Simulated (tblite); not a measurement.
C6H14OSi2: geometry relaxation (part 1 of 2)

- system: C6H14OSi2
- method: GFN2-xTB geometry optimisation, gas phase (tblite 0.8.0)

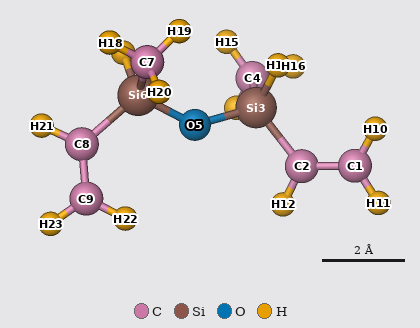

The starting structure (ball-and-stick view, seen at a tilt; atoms are numbered from 1 in the order of the input). Bond lengths as drawn: C–C 1.35 to 1.36 Å, C–H 1.08 to 1.10 Å, C–Si 1.83 to 1.87 Å, H–Si 1.48 to 1.49 Å and O–Si 1.67 Å.

**Results in brief**

```csv
quantity,value
outcome,converged
total energy,−748.8108 eV
hardware,"1 CPU thread, shared host"
wall time,3.3 s
peak memory,0.24 GiB
```

**Input file**
```
{"job": {"xc": "GFN2-xTB", "basis": "xTB", "kind": "relax"}, "charge": 0, "multiplicity": 1}
C      3.468300    -1.175500     1.366100
C      2.420200    -1.201100     0.507400
Si     1.455800     0.240500    -0.065600
C      2.094400     0.855300    -1.709900
O     -0.169500    -0.135400    -0.119600
Si    -1.641200     0.634400    -0.241400
C     -2.078300     1.556300     1.310200
C     -2.966200    -0.552600    -0.681200
C     -2.958300    -1.879400    -0.449700
H      3.822900    -0.249300     1.808700
H      3.964400    -2.091500     1.651300
H      2.083300    -2.155600     0.111500
H      1.608300     1.334200     0.935300
H      1.993000     0.080500    -2.477800
H      1.548600     1.746300    -2.031700
H      3.152400     1.111700    -1.618500
H     -1.542000     1.619400    -1.342800
H     -3.039700     2.062900     1.206200
H     -1.321700     2.308200     1.560100
H     -2.151600     0.872700     2.172200
H     -3.823700    -0.094300    -1.180000
H     -2.130800    -2.369400     0.042000
H     -3.793300    -2.491100    -0.742600
```

The first line tells a small driver script what to run in tblite; the rest is the geometry in Å.

Command:
```bash
OMP_NUM_THREADS=1 python <driver script> task.json out
```

**Output**
```
step      E/eV     max force
  0    -748.42831    2.303
  1    -748.55387    1.710
  2    -748.60398    0.387
  3    -748.61916    0.363
  4    -748.64864    0.363
  5    -748.65574    0.293
  6    -748.66314    0.242
  7    -748.66714    0.194
  8    -748.67079    0.121
  9    -748.67309    0.112
 10    -748.67469    0.109
 11    -748.67647    0.119
 12    -748.67824    0.099
 13    -748.67975    0.099
 14    -748.68078    0.081
 15    -748.68174    0.081
 16    -748.68297    0.120
 17    -748.68431    0.117
 18    -748.68542    0.070
 19    -748.68634    0.063
 20    -748.68734    0.076
 21    -748.68859    0.101
 22    -748.68994    0.099
 23    -748.69115    0.068
 24    -748.69231    0.064
 25    -748.69373    0.078
 26    -748.69543    0.096
 27    -748.69698    0.088
 28    -748.69817    0.078
 29    -748.69934    0.086
 30    -748.70083    0.102
 31    -748.70266    0.101
 32    -748.70455    0.087
 33    -748.70635    0.080
 34    -748.70828    0.103
 35    -748.71060    0.129
 36    -748.71294    0.119
 37    -748.71466    0.075
 38    -748.71589    0.068
 39    -748.71701    0.085
 40    -748.71828    0.085
 41    -748.71970    0.093
 42    -748.72111    0.091
 43    -748.72234    0.078
 44    -748.72330    0.073
 45    -748.72416    0.070
 46    -748.72497    0.061
 47    -748.72594    0.081
 48    -748.72748    0.127
 49    -748.72940    0.133
 50    -748.73100    0.087
 51    -748.73203    0.093
 52    -748.73288    0.088
 53    -748.73401    0.097
 54    -748.73530    0.095
 55    -748.73624    0.059
 56    -748.73683    0.049
 57    -748.73741    0.064
 58    -748.73827    0.108
 59    -748.73945    0.101
 60    -748.74063    0.057
 61    -748.74114    0.053
 62    -748.74174    0.067
 63    -748.74255    0.093
 64    -748.74350    0.075
 65    -748.74424    0.057
 66    -748.74483    0.060
 67    -748.74544    0.079
 68    -748.74622    0.100
 69    -748.74714    0.077
 70    -748.74799    0.071
 71    -748.74872    0.084
 72    -748.74971    0.138
 73    -748.75109    0.152
 74    -748.75279    0.092
 75    -748.75361    0.058
 76    -748.75414    0.060
 77    -748.75464    0.079
 78    -748.75544    0.087
 79    -748.75646    0.091
 80    -748.75728    0.063
 81    -748.75791    0.056
 82    -748.75859    0.064
 83    -748.75928    0.061
 84    -748.76004    0.052
 85    -748.76048    0.045
 86    -748.76080    0.033
 87    -748.76080    0.033
 88    -748.76093    0.030
 89    -748.76129    0.046
 90    -748.76140    0.039
 91    -748.76153    0.036
 92    -748.76168    0.031
 93    -748.76182    0.028
 94    -748.76201    0.033
 95    -748.76215    0.030
 96    -748.76225    0.024
 97    -748.76233    0.024
 98    -748.76242    0.026
 99    -748.76251    0.023
100    -748.76259    0.022
101    -748.76267    0.018
102    -748.76274    0.021
103    -748.76284    0.029
104    -748.76294    0.027
105    -748.76303    0.019
106    -748.76312    0.022
107    -748.76322    0.022
108    -748.76332    0.023
109    -748.76340    0.023
110    -748.76347    0.018
111    -748.76354    0.018
112    -748.76362    0.023
113    -748.76370    0.028
114    -748.76378    0.029
115    -748.76387    0.024
116    -748.76396    0.034
117    -748.76406    0.035
118    -748.76415    0.023
119    -748.76422    0.017
120    -748.76431    0.028
121    -748.76443    0.045
122    -748.76460    0.050
123    -748.76478    0.036
124    -748.76493    0.026
125    -748.76508    0.035
126    -748.76525    0.053
127    -748.76545    0.057
128    -748.76565    0.039
129    -748.76580    0.025
130    -748.76594    0.033
131    -748.76610    0.044
132    -748.76627    0.039
133    -748.76643    0.026
134    -748.76656    0.026
135    -748.76669    0.038
136    -748.76684    0.044
137    -748.76698    0.037
138    -748.76713    0.037
139    -748.76729    0.028
140    -748.76753    0.047
141    -748.76770    0.042
142    -748.76789    0.027
143    -748.76801    0.020
144    -748.76811    0.026
145    -748.76819    0.024
146    -748.76827    0.016
147    -748.76836    0.024
148    -748.76845    0.029
149    -748.76854    0.032
150    -748.76860    0.020
151    -748.76865    0.016
152    -748.76869    0.016
153    -748.76875    0.025
154    -748.76880    0.018
155    -748.76884    0.018
156    -748.76889    0.017
157    -748.76895    0.028
158    -748.76905    0.032
159    -748.76912    0.019
160    -748.76917    0.015
161    -748.76922    0.021
162    -748.76932    0.041
163    -748.76947    0.049
164    -748.76963    0.038
165    -748.76975    0.028
166    -748.76985    0.028
167    -748.76998    0.050
168    -748.77017    0.065
169    -748.77040    0.049
170    -748.77062    0.032
171    -748.77083    0.032
172    -748.77103    0.049
173    -748.77131    0.054
174    -748.77153    0.033
175    -748.77170    0.025
176    -748.77183    0.038
177    -748.77193    0.060
178    -748.77213    0.039
179    -748.77228    0.016
180    -748.77236    0.021
181    -748.77243    0.028
182    -748.77254    0.031
183    -748.77269    0.027
184    -748.77288    0.027
185    -748.77302    0.026
186    -748.77315    0.026
187    -748.77327    0.027
188    -748.77341    0.029
189    -748.77357    0.038
190    -748.77374    0.033
191    -748.77391    0.036
192    -748.77410    0.040
193    -748.77433    0.047
194    -748.77466    0.060
195    -748.77504    0.073
196    -748.77278    0.221
197    -748.77552    0.043
198    -748.77576    0.035
199    -748.77665    0.132
200    -748.77714    0.068
201    -748.77762    0.037
202    -748.77813    0.046
203    -748.77844    0.048
204    -748.77878    0.043
205    -748.77922    0.047
206    -748.77962    0.054
207    -748.77991    0.049
208    -748.78022    0.069
209    -748.78049    0.034
210    -748.78067    0.033
211    -748.78084    0.034
212    -748.78102    0.036
213    -748.78125    0.035
214    -748.78140    0.022
215    -748.78148    0.020
216    -748.78153    0.020
217    -748.78161    0.024
218    -748.78171    0.024
219    -748.78177    0.025
220    -748.78185    0.021
221    -748.78194    0.024
222    -748.78207    0.038
223    -748.78224    0.027
224    -748.78243    0.028
225    -748.78261    0.027
226    -748.78280    0.034
227    -748.78300    0.035
228    -748.78326    0.053
229    -748.78365    0.045
230    -748.78456    0.053
231    -748.78514    0.057
232    -748.78540    0.143
233    -748.78665    0.073
234    -748.78746    0.063
235    -748.78271    0.395
236    -748.78907    0.070
237    -748.78975    0.040
238    -748.79040    0.136
239    -748.79116    0.044
240    -748.79168    0.045
241    -748.79399    0.122
242    -748.79557    0.080
243    -748.79706    0.069
244    -748.79821    0.071
245    -748.79892    0.082
246    -748.79983    0.054
247    -748.80070    0.072
248    -748.80144    0.061
249    -748.80224    0.063
250    -748.80304    0.058
251    -748.80377    0.055
252    -748.80436    0.060
253    -748.80478    0.046
254    -748.80531    0.056
255    -748.80568    0.034
256    -748.80596    0.037
257    -748.80620    0.024
258    -748.80651    0.027
259    -748.80673    0.029
260    -748.80688    0.025
261    -748.80701    0.020
262    -748.80715    0.019
263    -748.80730    0.022
264    -748.80742    0.027
265    -748.80755    0.025
266    -748.80769    0.029
267    -748.80784    0.026
268    -748.80792    0.012
269    -748.80796    0.013
270    -748.80800    0.013
271    -748.80803    0.011
272    -748.80805    0.007
273    -748.80806    0.007
274    -748.80807    0.010
275    -748.80809    0.011
276    -748.80810    0.008
277    -748.80811    0.007
278    -748.80812    0.007
279    -748.80814    0.008
280    -748.80815    0.009
281    -748.80817    0.010
282    -748.80819    0.011
283    -748.80821    0.013
284    -748.80824    0.014
285    -748.80827    0.015
286    -748.80831    0.013
287    -748.80834    0.014
288    -748.80838    0.016
289    -748.80843    0.017
290    -748.80846    0.015
291    -748.80850    0.014
292    -748.80853    0.013
293    -748.80857    0.015
294    -748.80862    0.021
295    -748.80867    0.018
296    -748.80872    0.016
297    -748.80876    0.018
298    -748.80880    0.018
299    -748.80885    0.020
300    -748.80891    0.015
301    -748.80897    0.014
302    -748.80902    0.017
303    -748.80908    0.019
304    -748.80912    0.018
305    -748.80917    0.015
306    -748.80921    0.015
307    -748.80926    0.022
308    -748.80932    0.022
309    -748.80938    0.017
310    -748.80943    0.014
311    -748.80948    0.014
312    -748.80952    0.013
313    -748.80955    0.011
314    -748.80958    0.009
315    -748.80960    0.012
316    -748.80963    0.010
317    -748.80965    0.009
318    -748.80967    0.009
319    -748.80969    0.012
320    -748.80972    0.016
321    -748.80975    0.015
322    -748.80977    0.010
323    -748.80979    0.010
324    -748.80982    0.013
325    -748.80985    0.021
326    -748.80988    0.023
327    -748.80991    0.016
328    -748.80993    0.007
329    -748.80994    0.009
330    -748.80995    0.008
331    -748.80997    0.011
332    -748.80999    0.009
333    -748.81001    0.010
334    -748.81004    0.016
335    -748.81006    0.009
336    -748.81009    0.010
337    -748.81010    0.008
338    -748.81012    0.009
339    -748.81013    0.009
340    -748.81014    0.009
341    -748.81015    0.007
342    -748.81016    0.006
343    -748.81017    0.005
344    -748.81018    0.004
345    -748.81018    0.005
346    -748.81019    0.006
347    -748.81019    0.005
348    -748.81020    0.005
349    -748.81020    0.005
350    -748.81021    0.005
351    -748.81021    0.006
352    -748.81022    0.007
353    -748.81022    0.008
354    -748.81023    0.006
355    -748.81024    0.007
356    -748.81026    0.008
357    -748.81027    0.010
358    -748.81029    0.012
359    -748.81031    0.010
360    -748.81033    0.012
361    -748.81035    0.011
362    -748.81038    0.014
363    -748.81041    0.014
364    -748.81045    0.014
365    -748.81048    0.014
366    -748.81050    0.014
367    -748.81053    0.014
368    -748.81057    0.018
369    -748.81060    0.018
370    -748.81063    0.013
371    -748.81065    0.013
372    -748.81068    0.015
373    -748.81070    0.012
374    -748.81072    0.008
375    -748.81073    0.006
376    -748.81074    0.006
377    -748.81075    0.010
378    -748.81075    0.010
379    -748.81076    0.005
380    -748.81077    0.006
381    -748.81077    0.006
382    -748.81077    0.007
383    -748.81078    0.005
384    -748.81078    0.004
```

**Trajectory as extended XYZ (Å, eV, eV/Å), 12 frames, from step=0 to step=384**
```
23
Properties=species:S:1:pos:R:3:forces:R:3 step=0 energy=-748.42831
C     3.4683   -1.1755    1.3661   -1.3760  -0.0530  -1.0350
C     2.4202   -1.2011    0.5074    1.5450  -1.0440   1.3520
Si    1.4558    0.2405   -0.0656   -1.4940   1.2180   0.6450
C     2.0944    0.8553   -1.7099    0.1290   0.1200  -0.6120
O    -0.1695   -0.1354   -0.1196    0.1380   0.5460  -0.0460
Si   -1.6412    0.6344   -0.2414    1.7270   0.2060  -0.6560
C    -2.0783    1.5563    1.3102   -0.0740   0.3150   1.1740
C    -2.9662   -0.5526   -0.6812   -0.6440  -1.8460  -0.1000
C    -2.9583   -1.8794   -0.4497   -0.1570   1.3220  -0.2490
H     3.8229   -0.2493    1.8087   -0.1160  -0.3120  -0.1910
H     3.9644   -2.0915    1.6513    0.0880   0.1460   0.0270
H     2.0833   -2.1556    0.1115    0.2710  -0.0850   0.1630
H     1.6083    1.3342    0.9353   -0.0960  -0.1580  -0.1700
H     1.9930    0.0805   -2.4778    0.0610   0.3220   0.0740
H     1.5486    1.7463   -2.0317    0.1740  -0.2480  -0.0460
H     3.1524    1.1117   -1.6185   -0.2280  -0.0310  -0.1450
H    -1.5420    1.6194   -1.3428    0.0840  -0.0820   0.0310
H    -3.0397    2.0629    1.2062    0.1970  -0.0740   0.0750
H    -1.3217    2.3082    1.5601   -0.2430  -0.1810  -0.0500
H    -2.1516    0.8727    2.1722   -0.0060   0.3330  -0.3100
H    -3.8237   -0.0943   -1.1800    0.1390  -0.3440   0.1640
H    -2.1308   -2.3694    0.0420   -0.0920   0.1230  -0.1060
H    -3.7933   -2.4911   -0.7426   -0.0280  -0.1920   0.0130
23
Properties=species:S:1:pos:R:3:forces:R:3 step=34 energy=-748.70828
C     3.3440   -1.2710    1.3278   -0.0260  -0.0310   0.0010
C     2.2618   -1.2367    0.5671   -0.0220   0.0250   0.0490
Si    1.4246    0.3567    0.0171   -0.0250   0.0310   0.0520
C     2.0459    0.8834   -1.6937    0.0340  -0.0080  -0.0300
O    -0.1674    0.0267   -0.1108   -0.0010  -0.0030  -0.0520
Si   -1.6243    0.7266   -0.3254    0.0110   0.0140   0.0040
C    -2.0401    1.5835    1.3142   -0.0480   0.0330   0.0150
C    -2.9036   -0.6021   -0.7128    0.0470   0.0290  -0.0210
C    -2.7796   -1.8942   -0.4549    0.0080   0.0340  -0.0240
H     3.8032   -0.3710    1.7025   -0.0110   0.0310  -0.0280
H     3.8246   -2.1896    1.6239    0.0130  -0.0690  -0.0020
H     1.8369   -2.1741    0.2271    0.0250  -0.0080   0.0120
H     1.6163    1.4303    1.0036   -0.0220  -0.0260  -0.0220
H     1.8923    0.0789   -2.4050    0.0040  -0.0260  -0.0990
H     1.5194    1.7551   -2.0663   -0.0490   0.0330   0.0120
H     3.1034    1.1159   -1.6835    0.0910   0.0100   0.0020
H    -1.5296    1.6846   -1.4413   -0.0020  -0.0500   0.0590
H    -2.9995    2.0836    1.2754   -0.0840   0.0590   0.0060
H    -1.2892    2.3219    1.5746    0.0260   0.0280  -0.0090
H    -2.0800    0.8597    2.1226    0.0010  -0.0230   0.0350
H    -3.8265   -0.2510   -1.1606    0.0090  -0.0130   0.0260
H    -1.8757   -2.2839   -0.0158   -0.0280  -0.0390  -0.0030
H    -3.5617   -2.6064   -0.6756    0.0510  -0.0300   0.0180
23
Properties=species:S:1:pos:R:3:forces:R:3 step=69 energy=-748.74714
C     3.1741   -1.4412    1.2422    0.0270  -0.0140  -0.0240
C     2.0364   -1.2608    0.5898    0.0320   0.0000   0.0310
Si    1.4341    0.4182   -0.0182   -0.0020   0.0090   0.0130
C     2.1180    0.8918   -1.7267    0.0010   0.0090  -0.0040
O    -0.1818    0.2787   -0.1188   -0.0070  -0.0250  -0.0210
Si   -1.7095    0.8126   -0.2652    0.0060   0.0470   0.0410
C    -2.1606    1.7073    1.3528    0.0000   0.0080  -0.0290
C    -2.7952   -0.6890   -0.6111    0.0030  -0.0260   0.0090
C    -2.4110   -1.9492   -0.4812   -0.0080  -0.0050   0.0390
H     3.8447   -0.6179    1.4397   -0.0450  -0.0530   0.0050
H     3.4990   -2.4056    1.6056   -0.0090   0.0160  -0.0260
H     1.3974   -2.1201    0.4157    0.0400   0.0190   0.0150
H     1.7387    1.4631    0.9692   -0.0060   0.0210  -0.0110
H     1.9293    0.1188   -2.4664   -0.0090  -0.0170   0.0110
H     1.6478    1.8038   -2.0832   -0.0010   0.0080  -0.0080
H     3.1893    1.0633   -1.6966    0.0100  -0.0170   0.0150
H    -1.7389    1.7357   -1.4107   -0.0210   0.0000   0.0190
H    -3.1388    2.1762    1.2952    0.0240  -0.0190   0.0080
H    -1.4287    2.4856    1.5560   -0.0510  -0.0090   0.0130
H    -2.1644    1.0335    2.2075   -0.0030   0.0100  -0.0760
H    -3.8065   -0.4963   -0.9495   -0.0010   0.0250   0.0100
H    -1.4180   -2.1949   -0.1425    0.0160   0.0070  -0.0250
H    -3.0602   -2.7863   -0.6934    0.0040   0.0070  -0.0040
```

Hardware used: one thread of Arm Neoverse V2. The machine was shared with other jobs.
